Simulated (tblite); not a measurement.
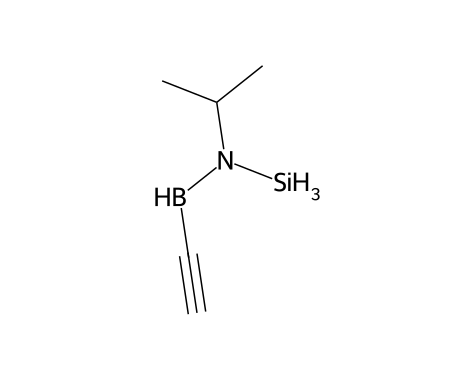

Source: calculation with tblite.

Skeletal drawing of a molecule.

> Transcribe the drawing into SMILES.

C#CBN([SiH3])C(C)C

> Give the formula, hydrogens included.

C5H12BNSi.

> An optimisation with GFN2-xTB gave a structure of which point group?

Cs. Other conformers may differ.

Cost: the GFN2-xTB harmonic vibrations run behind this (20 atoms in its input) took 1.4 s on one thread of Intel Xeon at 2.7 GHz, with a peak memory of 0.18 GiB. The host was shared with other jobs, which can slow a run.
